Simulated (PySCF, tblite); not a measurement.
**C5H12BNO2: geometry, infrared bands and NMR shifts**

What infrared bands and NMR shifts should C5H12BNO2 (`CB(NC=O)OC(C)C`) show?

The runs use tblite 0.8.0 and PySCF 2.14.0, with density-fitted response routines of our own; the level of theory stands in each step. All values are computed, except where a source is named. Atoms are numbered from 0 throughout.

## Step 1: The molecule as given

21 atoms, charge 0, multiplicity 1; geometry from: force field or distance geometry start.

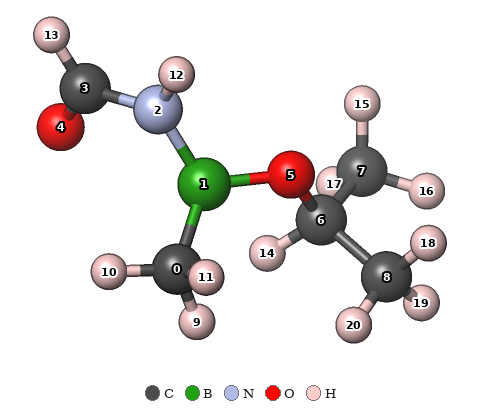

The starting geometry (carbon dark grey, boron green, nitrogen light blue, oxygen red, hydrogen pink), atoms numbered.

## Step 2: Optimising the geometry with GFN2-xTB

What the job is given:

```
{"job": {"kind": "relax", "xc": "GFN2-xTB", "basis": "xTB"}, "charge": 0, "multiplicity": 1}
C     -1.075300    -1.687200    -0.691000
B     -1.019300    -0.301800     0.090400
N     -2.292200     0.078800     0.818700
C     -3.228200     0.871700     0.052800
O     -3.037600     1.227800    -1.105900
O      0.225600    -0.009500     0.754600
C      1.262800     0.355000    -0.090000
C      1.867900     1.694500     0.169000
C      2.365100    -0.674900     0.125300
H     -0.289200    -1.771000    -1.437000
H     -2.077400    -1.842600    -1.174000
H     -0.923800    -2.551700     0.006600
H     -2.500400    -0.205700     1.812400
H     -4.148600     1.143500     0.571400
H      0.829300     0.324200    -1.114700
H      1.387300     2.230500     1.028700
H      2.931400     1.549400     0.430200
H      1.858900     2.338000    -0.750800
H      2.540600    -0.862600     1.212300
H      3.281800    -0.285900    -0.349600
H      2.032400    -1.603600    -0.359800
```

On the command line:

```sh
OMP_NUM_THREADS=1 python probes_run.py task.json out
```

This one command runs all jobs of the session in turn.

The program printed:

```text
step      E/eV     max force
  0    -792.28368    3.559
  1    -792.88653    2.387
  2    -793.15914    2.340
  3    -793.31582    1.239
  4    -793.40012    0.630
  5    -793.44466    0.705
  6    -793.49875    0.573
  7    -793.53473    0.515
  8    -793.56575    0.403
  9    -793.58632    0.328
 10    -793.60232    0.308
 11    -793.61728    0.332
 12    -793.63330    0.358
 13    -793.64800    0.327
 14    -793.66067    0.296
 15    -793.67121    0.228
 16    -793.68023    0.254
 17    -793.68886    0.187
 18    -793.69763    0.213
 19    -793.70648    0.191
 20    -793.71493    0.269
 21    -793.72231    0.252
 22    -793.72892    0.208
 23    -793.73571    0.224
 24    -793.74267    0.195
 25    -793.74911    0.205
 26    -793.75483    0.200
 27    -793.76030    0.164
 28    -793.76607    0.168
 29    -793.77202    0.220
 30    -793.77721    0.190
 31    -793.78137    0.147
 32    -793.78509    0.135
 33    -793.78870    0.198
 34    -793.79204    0.161
 35    -793.79543    0.166
 36    -793.79920    0.178
 37    -793.80459    0.199
 38    -793.81138    0.247
 39    -793.81994    0.287
 40    -793.82903    0.289
 41    -793.84038    0.328
 42    -793.84879    0.513
 43    -793.86122    0.254
 44    -793.87467    0.285
 45    -793.89016    0.301
 46    -793.90489    0.309
 47    -793.92306    0.336
 48    -793.91776    1.228
 49    -793.94915    0.311
 50    -793.95936    0.233
 51    -793.97869    0.250
 52    -793.98810    0.373
 53    -794.00921    0.443
 54    -794.02522    0.293
 55    -794.03792    0.369
 56    -794.04819    0.362
 57    -794.06207    0.324
 58    -794.07378    0.272
 59    -794.08466    0.312
 60    -794.09499    0.407
 61    -794.10841    0.354
 62    -794.11968    0.277
 63    -794.12580    0.276
 64    -794.13321    0.262
 65    -794.14325    0.245
 66    -794.15489    0.206
 67    -794.16086    0.204
 68    -794.16992    0.217
 69    -794.18085    0.275
 70    -794.19083    0.278
 71    -794.19679    0.233
 72    -794.19993    0.196
 73    -794.20259    0.203
 74    -794.20464    0.337
 75    -794.20875    0.140
 76    -794.21130    0.098
 77    -794.21321    0.093
 78    -794.21508    0.124
 79    -794.21738    0.182
 80    -794.21925    0.140
 81    -794.22041    0.098
 82    -794.22140    0.076
 83    -794.22279    0.081
 84    -794.22421    0.102
 85    -794.22521    0.126
 86    -794.22583    0.074
 87    -794.22628    0.116
 88    -794.22682    0.094
 89    -794.22733    0.080
 90    -794.22781    0.045
 91    -794.22821    0.043
 92    -794.22859    0.048
 93    -794.22904    0.043
 94    -794.22960    0.079
 95    -794.23011    0.052
 96    -794.23049    0.050
 97    -794.23072    0.043
 98    -794.23095    0.050
 99    -794.23119    0.039
100    -794.23145    0.034
101    -794.23166    0.027
102    -794.23185    0.032
103    -794.23206    0.033
104    -794.23226    0.029
105    -794.23241    0.022
106    -794.23252    0.025
107    -794.23264    0.029
108    -794.23283    0.041
109    -794.23308    0.039
110    -794.23330    0.031
111    -794.23345    0.029
112    -794.23355    0.029
113    -794.23367    0.034
114    -794.23383    0.030
115    -794.23399    0.023
116    -794.23409    0.024
117    -794.23419    0.036
118    -794.23431    0.039
119    -794.23445    0.038
120    -794.23458    0.033
121    -794.23471    0.028
122    -794.23485    0.027
123    -794.23500    0.022
124    -794.23513    0.018
125    -794.23521    0.018
126    -794.23526    0.016
127    -794.23529    0.013
128    -794.23533    0.013
129    -794.23536    0.020
130    -794.23540    0.015
131    -794.23543    0.013
132    -794.23546    0.011
133    -794.23547    0.008
```

The steps of the relaxation: (not every step is listed)

```csv
step,energy from step 0 (eV),largest force (eV/Å)
0,0.0000,3.5587
1,-0.6028,2.3866
2,-0.8755,2.3400
3,-1.0321,1.2389
4,-1.1164,0.6299
5,-1.1610,0.7046
6,-1.2151,0.5730
7,-1.2510,0.5152
8,-1.2821,0.4032
20,-1.4312,0.2693
32,-1.5014,0.1350
44,-1.5910,0.2855
56,-1.7645,0.3619
68,-1.8862,0.2165
80,-1.9356,0.1401
92,-1.9449,0.0481
104,-1.9486,0.0290
116,-1.9504,0.0244
128,-1.9516,0.0135
129,-1.9517,0.0197
130,-1.9517,0.0153
131,-1.9517,0.0132
132,-1.9518,0.0106
133,-1.9518,0.0080
```

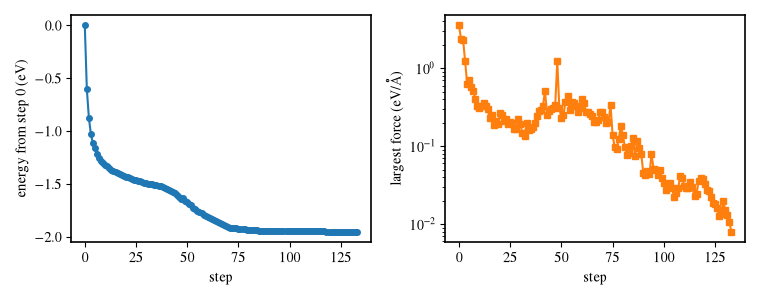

Energy and largest force along the relaxation.

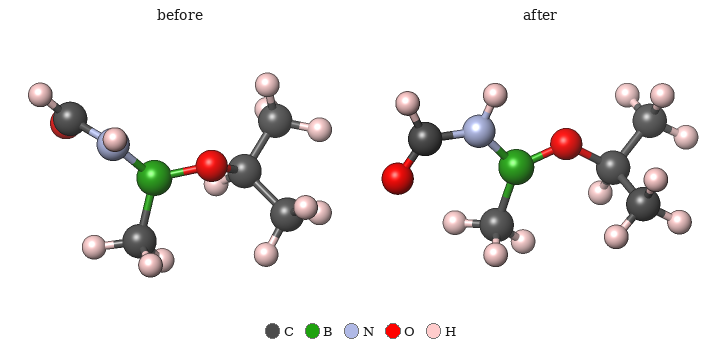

The geometry before (left) and after (right).

Close pairs (by a distance rule), those that changed most:

```csv
bond,before (Å),after (Å),change (Å)
B1–O5,1.441,1.343,-0.098
N2–C3,1.446,1.357,-0.089
B1–N2,1.515,1.455,-0.061
N2–H12,1.054,1.010,-0.044
C0–H10,1.123,1.086,-0.037
C7–H17,1.123,1.087,-0.036
C6–C7,1.492,1.527,+0.034
C7–H15,1.121,1.087,-0.034
```

The end geometry stands in the next job.

## Step 3: Harmonic vibrations with GFN2-xTB

What the job is given:

```
{"job": {"kind": "ir", "xc": "GFN2-xTB", "basis": "xTB"}, "charge": 0, "multiplicity": 1}
C     -1.092773    -1.206553    -1.213656
B     -0.988699    -0.076756    -0.108233
N     -2.168307     0.385418     0.606342
C     -3.462387    -0.000632     0.472720
O     -3.886577    -0.842377    -0.273843
O      0.112434     0.570896     0.306228
C      1.439521     0.354406    -0.139409
C      2.214723     1.655944     0.052189
C      2.068735    -0.790709     0.652343
H     -0.236214    -1.239377    -1.883118
H     -1.991920    -1.084141    -1.809872
H     -1.176673    -2.184764    -0.743898
H     -1.998607     1.108454     1.291139
H     -4.136571     0.559926     1.153778
H      1.431513     0.092037    -1.206773
H      2.222343     1.929401     1.104194
H      3.237970     1.536336    -0.292312
H      1.743136     2.457423    -0.510470
H      2.074776    -0.546899     1.711954
H      3.089794    -0.958501     0.321435
H      1.494860    -1.702588     0.508790
```

The program printed:

```text
mode    cm-1     km/mol
  1      15.3      2.42
  2      37.8      1.11
  3      54.1      2.41
  4     106.5      9.26
  5     124.0      6.29
  6     178.8      0.02
  7     207.7      3.54
  8     229.0      7.70
  9     231.3      3.61
 10     254.6      1.07
 11     356.8      2.37
 12     376.0      0.65
 13     434.8      9.26
 14     467.4      9.60
 15     477.8      0.50
 16     694.3     42.46
 17     695.5     52.56
 18     757.9     11.28
 19     850.5      3.17
 20     873.6     89.21
 21     900.1      2.15
 22     938.9     13.15
 23     939.0      0.49
 24     970.3      1.56
 25     972.5     12.66
 26    1119.0     19.90
 27    1144.2     32.29
 28    1153.1     44.44
 29    1172.6     73.60
 30    1199.9    377.67
 31    1305.2    116.07
 32    1314.0    172.75
 33    1318.2     15.46
 34    1380.7    606.30
 35    1392.5     28.13
 36    1395.0     86.14
 37    1405.6      1.15
 38    1412.4     36.75
 39    1474.7      1.02
 40    1476.8      1.81
 41    1483.9      3.97
 42    1487.7      0.60
 43    1489.3      1.05
 44    1498.7      4.73
 45    1774.8    544.97
 46    2728.2    189.85
 47    2872.6     52.30
 48    3022.4     25.46
 49    3032.0     30.63
 50    3040.2      5.69
 51    3045.3     24.68
 52    3046.6     23.90
 53    3047.2      4.11
 54    3048.6     34.77
 55    3051.5     62.27
 56    3062.3      5.35
 57    3437.2      0.91
```

The strongest bands and the atoms that carry them (share of the mass-weighted mode):

```
cm⁻¹  km/mol                                 atoms
 874    89.2  H11 35 %, B1 21 %, C0 18 %, H10 15 %
1200   377.7                     B1 34 %, H12 32 %
1305   116.1            H14 54 %, C6 16 %, B1 10 %
1314   172.8            B1 37 %, O5 22 %, H14 16 %
1381   606.3            N2 37 %, H12 31 %, C3 10 %
1395    86.1  H11 24 %, H10 22 %, H9 19 %, C0 15 %
1775   545.0                      C3 62 %, O4 35 %
2728   189.8                              H13 94 %
```

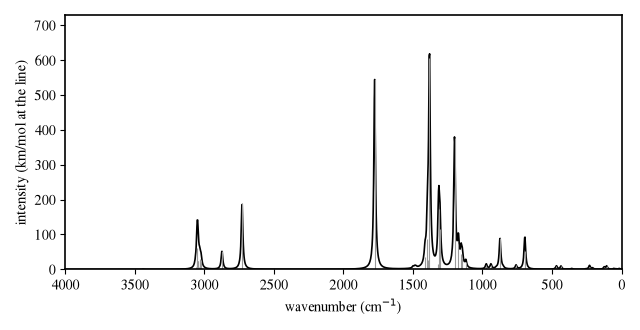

The infrared spectrum from these modes, unscaled. Lines are broadened to a width of 14 cm⁻¹ (Lorentzian).

## Step 4: Shielding tensors: PBE0/pcSseg-1

The job, as its differences from that of step 3:

```diff
@@ -1,2 +1,2 @@
-{"job": {"kind": "ir", "xc": "GFN2-xTB", "basis": "xTB"}, "charge": 0, "multiplicity": 1}
+{"job": {"kind": "nmr", "xc": "PBE0", "basis": "pcSseg-1"}, "charge": 0, "multiplicity": 1}
 C     -1.092773    -1.206553    -1.213656
```

With the program's defaults for keys left out, this is: GIAO PBE0/pcSseg-1 NMR shielding, non-relativistic, gas phase.

The program printed:

```text
coarse grid: 17192 points
cycle   1  E = -427.0981883747  dE =  1.209e+00  |g| = 1.022e+00  |ddm| = 3.847e+00
cycle   2  E = -426.5942653751  dE =  5.039e-01  |g| = 1.906e+00  |ddm| = 2.322e+00
cycle   3  E = -427.2877312086  dE = -6.935e-01  |g| = 3.052e-01  |ddm| = 1.779e+00
cycle   4  E = -427.3059369550  dE = -1.821e-02  |g| = 8.983e-02  |ddm| = 2.602e-01
cycle   5  E = -427.3071790382  dE = -1.242e-03  |g| = 3.516e-02  |ddm| = 7.295e-02
cycle   6  E = -427.3074235896  dE = -2.446e-04  |g| = 6.785e-03  |ddm| = 2.678e-02
cycle   7  E = -427.3074314215  dE = -7.832e-06  |g| = 2.559e-03  |ddm| = 5.844e-03
final grid: 165120 points
cycle   8  E = -427.3776566134  dE = -2.721e-05  |g| = 1.735e-02  |ddm| = 3.092e-02
cycle   9  E = -427.3775370821  dE =  1.195e-04  |g| = 3.075e-02  |ddm| = 2.858e-02
cycle  10  E = -427.3777126717  dE = -1.756e-04  |g| = 3.484e-03  |ddm| = 1.964e-02
cycle  11  E = -427.3777150856  dE = -2.414e-06  |g| = 4.858e-04  |ddm| = 2.473e-03
cycle  12  E = -427.3777151204  dE = -3.481e-08  |g| = 2.201e-04  |ddm| = 5.007e-04
cycle  13  E = -427.3777151297  dE = -9.295e-09  |g| = 3.613e-05  |ddm| = 1.800e-04
cycle  14  E = -427.3777151299  dE = -2.533e-10  |g| = 1.287e-05  |ddm| = 3.512e-05
converged SCF energy = -427.3777151299

GIAO shielding tensors (ppm)
atom      isotropic    diamagn.    paramagn.     s11        s22        s33       span
  0 C      187.953     257.138     -69.185    179.442    188.627    195.790     16.348
  1 B       68.544     197.666    -129.122     33.792     76.026     95.816     62.024
  2 N       95.971     330.870    -234.899    -33.634    144.474    177.075    210.709
  3 C       20.728     240.269    -219.540    -79.489     49.605     92.069    171.558
  4 O     -135.759     400.078    -535.837   -484.764   -250.651    328.137    812.901
  5 O      153.574     401.850    -248.276     12.213    177.811    270.698    258.485
  6 C      116.363     242.232    -125.869     86.482    106.675    155.933     69.451
  7 C      160.536     247.385     -86.848    142.918    152.283    186.409     43.491
  8 C      159.898     250.223     -90.325    141.004    152.738    185.952     44.948
  9 H       31.340      34.632      -3.291     26.048     31.297     36.675     10.627
 10 H       30.131      32.397      -2.266     24.759     28.608     37.026     12.268
 11 H       31.147      32.853      -1.706     27.332     28.724     37.385     10.053
 12 H       26.198      35.961      -9.763     23.031     26.441     29.122      6.091
 13 H       23.155      23.602      -0.448     18.830     23.431     27.203      8.373
 14 H       27.186      33.622      -6.436     23.676     28.512     29.371      5.695
 15 H       30.372      30.448      -0.076     27.414     28.592     35.110      7.696
 16 H       30.684      29.127       1.557     26.553     28.364     37.136     10.584
 17 H       30.206      30.419      -0.212     26.215     28.099     36.306     10.091
 18 H       30.529      31.693      -1.164     27.910     28.542     35.135      7.225
 19 H       30.691      30.351       0.340     26.589     28.172     37.311     10.722
 20 H       30.341      32.931      -2.590     25.545     30.296     35.181      9.635
```

Run time: 93 s. Hardware: 1 thread of Arm Neoverse N1, shared host; peak memory 1 GiB.

The references, computed at this level on geometries of the same kind, shield at (ppm): 1H TMS 31.72, 13C TMS 186.9, 15N NH3 267.7, 17O H2O 336.1, 11B BF3·OEt2 100.1. Their shielding less the atom's gives the shift. The references are single molecules in the gas phase, so shifts against H2O, NH3, PH3, H3PO4 or CFCl3 are not on the usual liquid scales and can be off by tens of ppm. Atoms listed in one row are averaged.

```csv
atoms,environment,σ (ppm),δ (ppm),δ scaled to CDCl3
C3,amide carbonyl carbon,20.7,166.2,160.3
C6,sp3 CH bonded to O,116.4,70.6,67.0
"C7, C8",methyl carbon,160.2,26.7,24.2
C0,methyl carbon bonded to B,188.0,-1.0,-2.9
H13,hydrogen on an amide carbonyl carbon,23.15,8.56,8.18
H12,hydrogen on an amide-type nitrogen,26.20,5.52,–
H14,hydrogen on an sp3 CH bonded to O,27.19,4.53,4.38
"H15, H16, H17, H18, H19, H20",hydrogen on a methyl carbon,30.47,1.25,1.28
"H9, H10, H11",hydrogen on a methyl carbon bonded to B,30.87,0.84,0.90
B1,"boron bonded to C, N, O",68.5,31.5,–
N2,amide-type nitrogen,96.0,171.8,–
O4,amide-type carbonyl oxygen,-135.8,471.8,–
O5,"oxygen bonded to C, B",153.6,182.5,–
```

The scaled column applies a straight-line fit of computed shieldings to shifts measured in CDCl3 (root-mean-square error 0.16 ppm for H, 1.9 ppm for C).

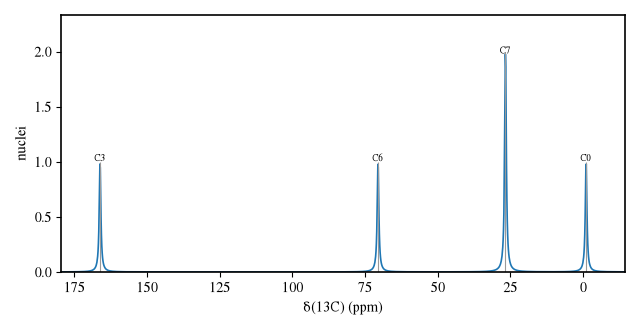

13C lines at the computed shifts, without couplings. Lines are broadened to a width of 0.67 ppm (Lorentzian).

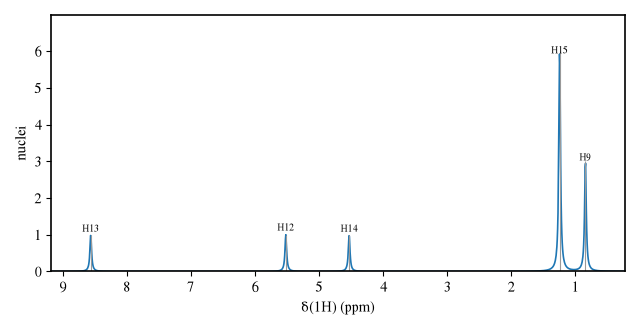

1H lines at the computed shifts, without couplings. Lines are broadened to a width of 0.03 ppm (Lorentzian).

The run also stored atomic charges by several schemes (e):

```csv
atoms,Mulliken,IAO,Hirshfeld,ESP fit
C0,-0.55,-0.60,-0.20,-0.82
B1,0.57,0.43,0.24,0.89
N2,-0.48,-0.41,-0.17,-0.75
C3,0.38,0.32,0.15,0.57
O4,-0.41,-0.46,-0.26,-0.52
O5,-0.49,-0.39,-0.16,-0.62
C6,-0.06,0.11,0.06,0.64
"C7, C8",-0.22,-0.43,-0.12,-0.59
```

Hirshfeld charges:

C0 -0.20; B1 0.24; N2 -0.17; C3 0.15; O4 -0.26; O5 -0.16; C6 0.06; C7 -0.12; C8 -0.12; H9 0.03; H10 0.04; H11 0.05; H12 0.13; H13 0.04; H14 0.04; H15 0.04; H16 0.05; H17 0.04; H18 0.04; H19 0.05; H20 0.04

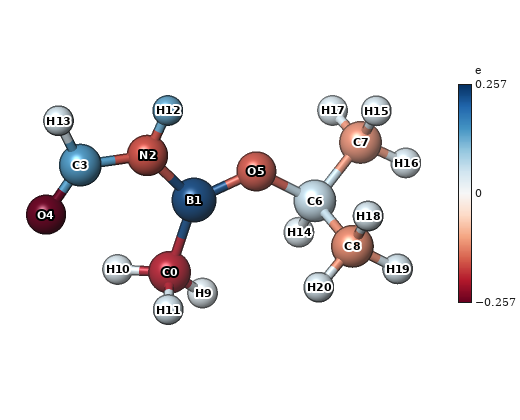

Hirshfeld charges, as colours on the atoms.

Mayer bond orders: C0–B1 1.05, B1–N2 1.02, N2–C3 1.16, C3–O4 1.95, B1–O5 1.21, O5–C6 0.83, C6–C7 1.05, C6–C8 1.04.

The fields below are evaluated on a grid from the run's orbitals.

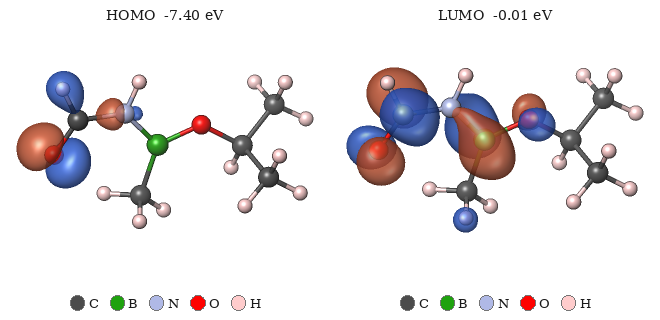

PBE0/pcSseg-1 orbitals near the gap, drawn at the value that encloses 70 % of each; the two colours are the two signs.

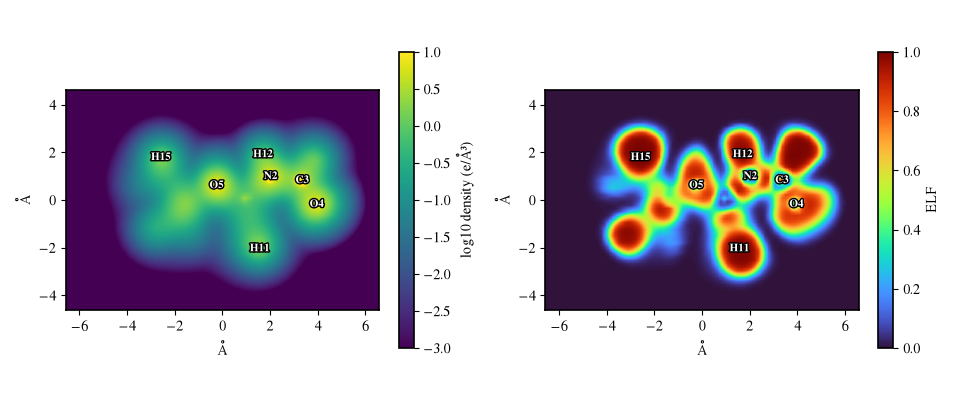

Density (left) and ELF (right) in a plane through or near 7 of the atoms.

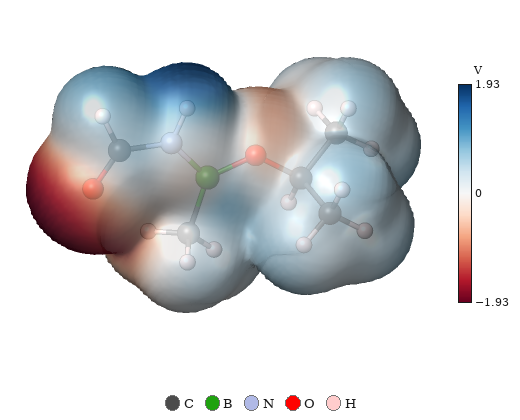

Electrostatic potential on the surface of density 0.002 e/bohr³; red is low, blue high. It runs from -1.93 V near O4 to 1.69 V near H12.

## Step 5: Outcome

```
                                                               quantity                             value
                              strongest single infrared mode (GFN2-xTB)             1381 cm⁻¹, 606 km/mol
                                           zero-point energy (GFN2-xTB)                    108.6 kcal/mol
13C shifts against TMS (PBE0/pcSseg-1, means over atoms taken as alike)       166.2, 70.6, 26.7, -1.0 ppm
 1H shifts against TMS (PBE0/pcSseg-1, means over atoms taken as alike)  8.56, 5.52, 4.53, 1.25, 0.84 ppm
                            11B shifts against BF3·OEt2 (PBE0/pcSseg-1)                          31.5 ppm
                                 15N shifts against NH3 (PBE0/pcSseg-1)                         171.8 ppm
                                 17O shifts against H2O (PBE0/pcSseg-1)                  471.8, 182.5 ppm
                                  surface potential, least and greatest                -1.93 V and 1.69 V
```

In words: Relaxing lowered the energy by 1.952 eV in 133 steps; the close pair that moved most is B1–O5, from 1.441 to 1.343 Å. No mode is imaginary among the 57: a minimum at this level. The strongest single mode, at 1381 cm⁻¹, is carried by N2, H12, C3. GFN2-xTB is a fitted tight-binding method: band positions and strengths are rough. Its intensities can rank the bands wrongly. At PBE0/pcSseg-1: The widest tensor belongs to O4: span 813 ppm, with a paramagnetic part of -536 ppm.
